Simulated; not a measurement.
## NdC: single-point calculation

System: NdC (2 atoms in the cell).
Method: DFT, PBE, paw_fr, spin-orbit coupling, Ueff = 6 eV on Nd f.

The structure was built on a prototype by a generator; it need not be a known phase. The run did not end well.

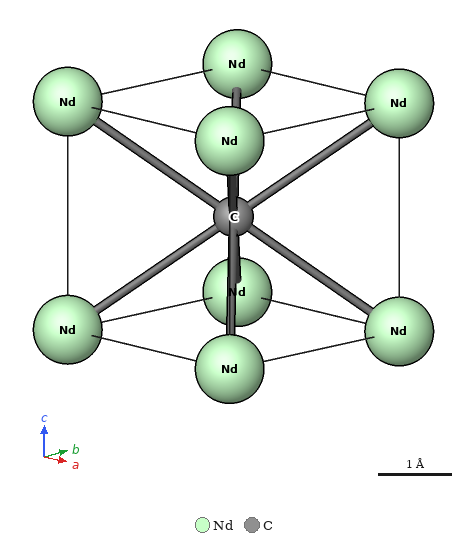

*The input geometry (ball-and-stick view of the cell of the calculation, seen at an oblique angle).*

The input
```yaml
crystal:
  lattice:
    - [3.2227471698, 0.0, 0.0]
    - [0.0, 3.2227471698, 0.0]
    - [0.0, 0.0, 3.2227471698]
  atoms:
    - { symbol: Nd, position: [0.0, 0.0, 0.0], spin: 3.0, spin_axis: [0, 0, 1] }
    - { symbol: C, position: [0.5, 0.5, 0.5] }
basis:
  ecutwfc: "700 eV"
  ecutrho_ratio: 4
kpoints:
  mp_grid: { grid: [10, 10, 10] }
hamiltonian:
  xc: pbe
  hubbard: { sites: [{ species: Nd, l: f, u_eff: 6.0 }] }
  pseudopotentials: { kind: paw_fr }
scf:
  occupations: { method: gaussian, width: 0.05 }
output:
  forces: true
  stress: true
magnetization:
  noncollinear: true
  spin_orbit: true
```

Run as:
```bash
dft run input.yaml --threads 2 --pin off --max-ram 2662MiB --backend cpu --events-out ev --progress --plain --runs-dir out
```

What the program printed
```
Warning: output.stress: scf.convergence.dr2_threshold = 1e-7 eV (the SCF's general default) is looser than the 2e-10 eV advised for a printed stress (1e-10 eV for each atom of the cell: 2). What an SCF threshold leaves in a stress goes as its square root, and in the free energy as the threshold itself, and one threshold admits the most on a small cell: of the crystals measured, under no hybrid functional and no lock of the moments, on runs that ended without the residual-converged pass, on stresses that held no estimate of that error, the worst erred by over 100 MPa in a component at 1e-7 eV an atom and by under 5 at 1e-10. Set scf.convergence.dr2_threshold to 2e-10 eV or tighter. The threshold is an SCF's pass mark: one that does not reach it within its budget of iterations ends unconverged, or closes short of it on a stop that the run arms, and scf.convergence.dr2_threshold's page says what that costs each kind of run
Nd: projections on atomic orbitals take those of the free atom [Kr 4d10] 4f4 5s2 5p6 5d0 6s2, of charge +0.00 (hamiltonian.pseudopotentials.projection_atoms); the dataset's partial waves leave at most 1.0e-3 of an orbital's norm unspanned inside its sphere
C: projections on atomic orbitals take those of the free atom [He] 2s2 2p2, of charge +0.00 (hamiltonian.pseudopotentials.projection_atoms); the dataset's partial waves leave at most 1.6e-13 of an orbital's norm unspanned inside its sphere
band count auto-derived: 36, from the close of a first SCF at 26 (N_el = 18.0; filled up to band 18; 26 by the electrons, moments and atoms)
Engine: dft, x86_64-unknown-linux-gnu
Pseudopotentials: kind: paw_fr
Pseudopotential: Nd, paw_fr, valence charge 14, recommended cutoff 420 eV (normal), Nd.paw#standard-fr
Pseudopotential: C, paw_fr, valence charge 4, recommended cutoff 420 eV (normal), C.paw#standard-fr
Functional definition: PBE
  parameter kappa = 0.804
  parameter beta = 0.06672455060314922
  exchange = pbe_x(kappa = kappa, mu = beta*pi^2/3)
  correlation = pbe_c(beta = beta)
Crystal: 2 atoms, lattice volume = 33.472 Å³
Basis set: ecut = 700 eV, 1365 PW (Γ), exchange–correlation on 60×60×60 points (8 copies of the dense FFT grid, shifted against one another)
Bands: 26, of which v1, the nominal top of the filled ones, is band 18 counted from 1 (17 counted from 0)
Symmetry: 8 space group operations + 8 with time reversal
Magnetic group: BNS 123.345 (UNI 1005), of the structure as read, at distance tolerance 3.2e-5 Å
k-points: 126 of 1000 (time reversal used)
Projection manifold: j_resolved (fully-relativistic pseudo-atomic orbitals)
Non-local potential: Nd, projectors of the file, l = 0: 3, l = 1: 4, l = 2: 4, l = 3: 6
Non-local potential: C, projectors of the file, l = 0: 2, l = 1: 4, l = 2: 2
PAW form: soft (Blöchl's): semilocal exchange-correlation on the pseudo side does not see the compensation charge
PAW one-centre angular grid: Nd, 590 points (default); XC on 64 Gauss nodes
PAW one-centre angular grid: C, 110 points (default); XC on 64 Gauss nodes
Initial density: superposition of atomic densities (chi_scale 0.1, normalization cell, long waves kept (reshape's long-wave potential 0.00 eV rms))
Starting moments: Σ|m| = 3 μB on 1 of 2 sites
Initial wavefunctions: pseudopotential atomic-orbital guess
Functional: x = pbe(κ = 0.804, μ = 0.2195149727645171), c = pbe(β = 0.06672455060314922)
SCF iter   1: F=—  HF=-7581.492377 eV  |F-HF|=—  |Δ(HF+E_count)|=         —  Δρ=1.94e-1  dr2=7.30e0  dr2_m=2.88e0  ethr=3.10e-3  |M|=2.36e0 ∫|m|=2.74e0 μB  |m|>n=0.0e0 m-floor=0.0e0 τ_xc=0.0e0 mc-row=0.0e0  β_m=0.30  ⟨swp⟩=4.5  Hψ=16883  notcnv=0
preconditioner: auto → none  [metal: Δε(μ)=0.003 eV  Ē_g=9.893 eV  σ=0.050 eV  W_gap=0.03  n_scr=6 (ndim 8)  ℏωp=25.7 eV  f_vac=0.000  D(μ)=12.11/eV (n_scr^D=304)  sad-step TF]
SCF iter   2: F=—  HF=-7584.225262 eV  |F-HF|=—  |Δ(HF+E_count)|=    2.73e0  Δρ=4.91e-1  dr2=3.19e1  dr2_m=1.85e1  ethr=3.10e-3  |M|=5.10e0 ∫|m|=5.10e0 μB  |m|>n=0.0e0 m-floor=0.0e0 τ_xc=1.3e-3 mc-row=0.0e0  β_m=1.00  ⟨swp⟩=4.5  Hψ=8848  notcnv=0  defer=206
SCF iter   3: F=—  HF=-7583.519107 eV  |F-HF|=—  |Δ(HF+E_count)|=   7.06e-1  Δρ=1.17e-1  dr2=5.13e0  dr2_m=6.89e-1  ethr=3.10e-3  |M|=4.14e0 ∫|m|=4.16e0 μB  |m|>n=0.0e0 m-floor=0.0e0 τ_xc=2.4e-3 mc-row=0.0e0  β_m=1.00  ⟨swp⟩=4.0  Hψ=8412  notcnv=0  defer=142
SCF iter   4: F=—  HF=-7585.159479 eV  |F-HF|=—  |Δ(HF+E_count)|=    1.64e0  Δρ=1.83e-1  dr2=1.41e1  dr2_m=2.37e0  ethr=3.10e-3  |M|=2.11e0 ∫|m|=2.66e0 μB  |m|>n=0.0e0 m-floor=0.0e0 τ_xc=3.1e-3 mc-row=0.0e0  β_m=0.30  ⟨swp⟩=4.9  Hψ=8705  notcnv=0  defer=192
SCF iter   5: F=—  HF=-7584.930513 eV  |F-HF|=—  |Δ(HF+E_count)|=   2.29e-1  Δρ=4.58e-2  dr2=7.75e-1  dr2_m=4.30e-2  ethr=3.10e-3  |M|=3.17e0 ∫|m|=3.24e0 μB  |m|>n=0.0e0 m-floor=0.0e0 τ_xc=3.4e-3 mc-row=0.0e0  β_m=0.30  ⟨swp⟩=3.3  Hψ=7846  notcnv=0  defer=198
SCF iter   6: F=—  HF=-7585.393209 eV  |F-HF|=—  |Δ(HF+E_count)|=   4.63e-1  Δρ=4.95e-2  dr2=9.04e-1  dr2_m=3.30e-2  ethr=3.10e-3  |M|=3.23e0 ∫|m|=3.23e0 μB  |m|>n=0.0e0 m-floor=0.0e0 τ_xc=3.9e-3 mc-row=0.0e0  β_m=0.30  ⟨swp⟩=2.1  Hψ=4183  notcnv=0  defer=192
SCF iter   7: F=—  HF=-7585.656480 eV  |F-HF|=—  |Δ(HF+E_count)|=   2.63e-1  Δρ=3.79e-2  dr2=3.63e-2  dr2_m=1.10e-1  ethr=3.10e-3  |M|=3.62e0 ∫|m|=3.62e0 μB  |m|>n=0.0e0 m-floor=0.0e0 τ_xc=4.3e-3 mc-row=0.0e0  β_m=1.00  ⟨swp⟩=2.5  Hψ=5350  notcnv=0  defer=196
SCF iter   8: F=—  HF=-7585.889723 eV  |F-HF|=—  |Δ(HF+E_count)|=   2.33e-1  Δρ=8.86e-3  dr2=2.41e-2  dr2_m=6.06e-3  ethr=2.02e-4  |M|=3.68e0 ∫|m|=3.68e0 μB  |m|>n=0.0e0 m-floor=0.0e0 τ_xc=5.1e-3 mc-row=0.0e0  β_m=1.00  ⟨swp⟩=2.5  Hψ=6808  notcnv=0  defer=218
SCF iter   9: F=—  HF=-7586.059905 eV  |F-HF|=—  |Δ(HF+E_count)|=   1.70e-1  Δρ=5.15e-3  dr2=1.61e-3  dr2_m=2.12e-3  ethr=1.34e-4  |M|=3.68e0 ∫|m|=3.68e0 μB  |m|>n=0.0e0 m-floor=0.0e0 τ_xc=5.4e-3 mc-row=0.0e0  β_m=0.30  ⟨swp⟩=3.2  Hψ=6043  notcnv=0  defer=236
Mixer restart at iter 9: flushing history
spin-set hold released at iteration 9 (site moments contracting): the magnetisation degrees of freedom join the quasi-Newton model from the next iteration; the mixer history was flushed
SCF iter  10: F=—  HF=-7586.156018 eV  |F-HF|=—  |Δ(HF+E_count)|=   9.61e-2  Δρ=6.62e-3  dr2=4.14e-3  dr2_m=3.43e-3  ethr=8.95e-6  |M|=3.67e0 ∫|m|=3.67e0 μB  |m|>n=0.0e0 m-floor=0.0e0 τ_xc=5.7e-3 mc-row=0.0e0  β_m=0.65  ⟨swp⟩=2.2  Hψ=6837  notcnv=0  defer=248
SCF iter  11: F=—  HF=-7586.303723 eV  |F-HF|=—  |Δ(HF+E_count)|=   1.48e-1  Δρ=1.04e-2  dr2=5.64e-2  dr2_m=1.63e-3  ethr=8.95e-6  |M|=3.67e0 ∫|m|=3.68e0 μB  |m|>n=0.0e0 m-floor=0.0e0 τ_xc=6.6e-3 mc-row=0.0e0  β_m=0.55  ⟨swp⟩=4.6  Hψ=9968  notcnv=0  defer=234
SCF iter  12: F=—  HF=-7586.312442 eV  |F-HF|=—  |Δ(HF+E_count)|=   8.72e-3  Δρ=1.33e-2  dr2=8.28e-2  dr2_m=1.20e-2  ethr=8.95e-6  |M|=3.63e0 ∫|m|=3.63e0 μB  |m|>n=0.0e0 m-floor=0.0e0 τ_xc=6.7e-3 mc-row=0.0e0  β_m=0.50  ⟨swp⟩=3.9  Hψ=9396  notcnv=0  defer=277
SCF iter  13: F=—  HF=-7586.318005 eV  |F-HF|=—  |Δ(HF+E_count)|=   5.56e-3  Δρ=6.18e-3  dr2=8.55e-3  dr2_m=2.94e-3  ethr=8.95e-6  |M|=3.62e0 ∫|m|=3.62e0 μB  |m|>n=0.0e0 m-floor=0.0e0 τ_xc=7.1e-3 mc-row=0.0e0  β_m=0.52  ⟨swp⟩=3.5  Hψ=7732  notcnv=0  defer=277
SCF iter  14: F=—  HF=-7586.330489 eV  |F-HF|=—  |Δ(HF+E_count)|=   1.25e-2  Δρ=1.48e-3  dr2=1.44e-4  dr2_m=1.77e-4  ethr=8.95e-6  |M|=3.59e0 ∫|m|=3.59e0 μB  |m|>n=0.0e0 m-floor=0.0e0 τ_xc=7.7e-3 mc-row=0.0e0  β_m=0.78  ⟨swp⟩=3.1  Hψ=8413  notcnv=0  defer=220
SCF iter  15: F=—  HF=-7586.337365 eV  |F-HF|=—  |Δ(HF+E_count)|=   6.88e-3  Δρ=1.96e-3  dr2=1.84e-3  dr2_m=2.99e-4  ethr=8.03e-7  |M|=3.54e0 ∫|m|=3.55e0 μB  |m|>n=0.0e0 m-floor=0.0e0 τ_xc=8.2e-3 mc-row=0.0e0  β_m=0.78  ⟨swp⟩=4.7  Hψ=9359  notcnv=0  defer=220
SCF iter  16: F=—  HF=-7586.343886 eV  |F-HF|=—  |Δ(HF+E_count)|=   6.52e-3  Δρ=1.71e-3  dr2=2.24e-4  dr2_m=2.29e-4  ethr=8.03e-7  |M|=3.45e0 ∫|m|=3.46e0 μB  |m|>n=0.0e0 m-floor=0.0e0 τ_xc=9.1e-3 mc-row=0.0e0  β_m=0.89  ⟨swp⟩=3.4  Hψ=8223  notcnv=0  defer=215
SCF iter  17: F=—  HF=-7586.346321 eV  |F-HF|=—  |Δ(HF+E_count)|=   2.44e-3  Δρ=2.25e-3  dr2=2.66e-3  dr2_m=2.89e-4  ethr=8.03e-7  |M|=3.43e0 ∫|m|=3.44e0 μB  |m|>n=0.0e0 m-floor=0.0e0 τ_xc=9.6e-3 mc-row=0.0e0  β_m=0.58  ⟨swp⟩=3.1  Hψ=6385  notcnv=0  defer=212  recentre
SCF iter  18: F=—  HF=-7586.347320 eV  |F-HF|=—  |Δ(HF+E_count)|=   9.99e-4  Δρ=5.89e-4  dr2=1.53e-4  dr2_m=2.68e-5  ethr=8.03e-7  |M|=3.41e0 ∫|m|=3.42e0 μB  |m|>n=0.0e0 m-floor=0.0e0 τ_xc=1.0e-2 mc-row=0.0e0  β_m=0.92  ⟨swp⟩=3.1  Hψ=7371  notcnv=0  defer=209
SCF iter  19: F=—  HF=-7586.348346 eV  |F-HF|=—  |Δ(HF+E_count)|=   1.03e-3  Δρ=1.22e-3  dr2=5.68e-5  dr2_m=1.19e-4  ethr=8.03e-7  |M|=3.38e0 ∫|m|=3.39e0 μB  |m|>n=0.0e0 m-floor=0.0e0 τ_xc=1.1e-2 mc-row=0.0e0  β_m=0.96  ⟨swp⟩=3.2  Hψ=6934  notcnv=0  defer=209
SCF iter  20: F=—  HF=-7586.348472 eV  |F-HF|=—  |Δ(HF+E_count)|=   1.26e-4  Δρ=3.88e-4  dr2=3.54e-5  dr2_m=1.25e-5  ethr=3.16e-7  |M|=3.40e0 ∫|m|=3.41e0 μB  |m|>n=0.0e0 m-floor=0.0e0 τ_xc=1.1e-2 mc-row=0.0e0  β_m=0.98  ⟨swp⟩=2.9  Hψ=5802  notcnv=0  defer=209
SCF iter  21: F=—  HF=-7586.348772 eV  |F-HF|=—  |Δ(HF+E_count)|=   3.01e-4  Δρ=2.07e-4  dr2=5.00e-6  dr2_m=3.67e-6  ethr=1.96e-7  |M|=3.41e0 ∫|m|=3.41e0 μB  |m|>n=0.0e0 m-floor=0.0e0 τ_xc=1.1e-2 mc-row=0.0e0  β_m=0.99  ⟨swp⟩=3.1  Hψ=5922  notcnv=0  defer=209
SCF iter  22: F=—  HF=-7586.348799 eV  |F-HF|=—  |Δ(HF+E_count)|=   2.67e-5  Δρ=1.48e-4  dr2=6.59e-6  dr2_m=1.55e-6  ethr=2.78e-8  |M|=3.41e0 ∫|m|=3.42e0 μB  |m|>n=0.0e0 m-floor=0.0e0 τ_xc=1.1e-2 mc-row=0.0e0  β_m=1.00  ⟨swp⟩=3.3  Hψ=7414  notcnv=0  defer=209
SCF iter  23: F=—  HF=-7586.348808 eV  |F-HF|=—  |Δ(HF+E_count)|=   9.51e-6  Δρ=1.43e-4  dr2=2.23e-6  dr2_m=1.59e-6  ethr=2.78e-8  |M|=3.41e0 ∫|m|=3.42e0 μB  |m|>n=0.0e0 m-floor=0.0e0 τ_xc=1.1e-2 mc-row=0.0e0  β_m=1.00  ⟨swp⟩=2.2  Hψ=5826  notcnv=0  defer=209
SCF iter  24: F=—  HF=-7586.348813 eV  |F-HF|=—  |Δ(HF+E_count)|=   5.02e-6  Δρ=1.23e-4  dr2=4.26e-6  dr2_m=1.17e-6  ethr=1.24e-8  |M|=3.41e0 ∫|m|=3.42e0 μB  |m|>n=0.0e0 m-floor=0.0e0 τ_xc=1.1e-2 mc-row=0.0e0  β_m=0.92  ⟨swp⟩=2.5  Hψ=5499  notcnv=0  defer=209
SCF iter  25: F=—  HF=-7586.348816 eV  |F-HF|=—  |Δ(HF+E_count)|=   2.08e-6  Δρ=9.76e-5  dr2=5.05e-6  dr2_m=2.32e-7  ethr=1.24e-8  |M|=3.41e0 ∫|m|=3.42e0 μB  |m|>n=0.0e0 m-floor=0.0e0 τ_xc=1.1e-2 mc-row=0.0e0  β_m=0.74  ⟨swp⟩=2.8  Hψ=5673  notcnv=0  defer=209
SCF iter  26: F=—  HF=-7586.348816 eV  |F-HF|=—  |Δ(HF+E_count)|=   1.95e-7  Δρ=4.30e-5  dr2=7.07e-7  dr2_m=9.45e-8  ethr=1.24e-8  |M|=3.41e0 ∫|m|=3.42e0 μB  |m|>n=0.0e0 m-floor=0.0e0 τ_xc=1.1e-2 mc-row=0.0e0  β_m=0.81  ⟨swp⟩=2.1  Hψ=4437  notcnv=0  defer=209
SCF iter  27: F=—  HF=-7586.348816 eV  |F-HF|=—  |Δ(HF+E_count)|=   6.46e-7  Δρ=2.41e-5  dr2=2.03e-7  dr2_m=2.59e-8  ethr=3.93e-9  |M|=3.41e0 ∫|m|=3.42e0 μB  |m|>n=0.0e0 m-floor=0.0e0 τ_xc=1.1e-2 mc-row=0.0e0  β_m=0.90  ⟨swp⟩=3.0  Hψ=5915  notcnv=0  defer=209
```

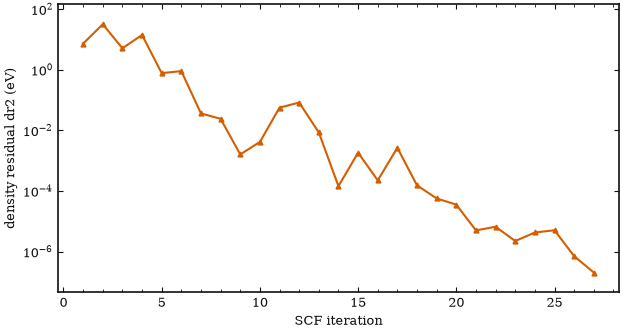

*Convergence of the self-consistent field: density residual dr2 against the SCF iteration.*

The run ended after 27 iterations.

Outcome

| quantity | value |
| --- | --- |
| outcome | stopped at the time limit |
| space group (tolerance 0.01 Å) | Pm-3m (221) |
| hardware | 2 threads of Intel Xeon (Sapphire Rapids), 32 GiB of memory available, shared host |
| wall time | 70 s (CPU time 2.3 min) |
| peak memory | 1.2 GiB |

Diagnosis

Settings chosen away from the usual ones: basis.ecutwfc = "700 eV", hamiltonian.pseudopotentials = {"kind": "paw_fr"}, magnetization = {"noncollinear": true, "spin_orbit": true}. The run was cut off by its time limit, so the output is incomplete. Warnings of the run: the SCF threshold is looser than advised for the printed stress.
